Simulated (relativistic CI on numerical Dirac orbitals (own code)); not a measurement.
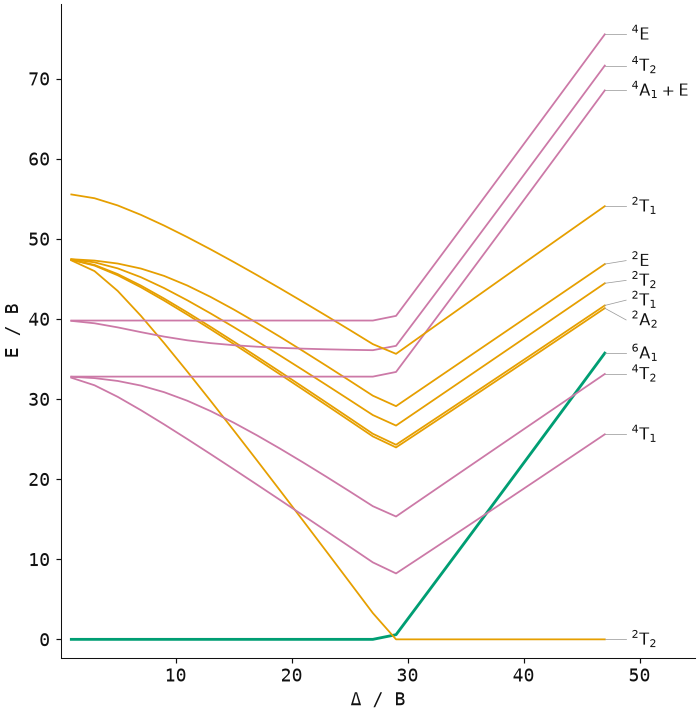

Energies of the terms of d⁵ in an octahedral field as Δ is swept, with B = 840 cm⁻¹, C = 3,830 cm⁻¹. Parametric ligand-field model of a d shell (Racah B and C, crystal field, no spin-orbit coupling), computed by exact diagonalisation. Parity subscripts are left off.

### Where does the ground state change, and which bands are spin-allowed?

The ground state changes: ⁶A₁ from Δ/B = 1.00, then ²T₂ from Δ/B = 29.0. This is a change of spin, from S = 2.5 to S = 0.5, between Δ/B = 27.0 and Δ/B = 29.0. At Δ/B = 43.0 the lowest spin-allowed transitions from ²T₂ go to ²A₂ at 31,500 cm⁻¹ (318 nm), ²T₁ at 31,700 cm⁻¹ (315 nm) and ²T₂ at 34,000 cm⁻¹ (294 nm).
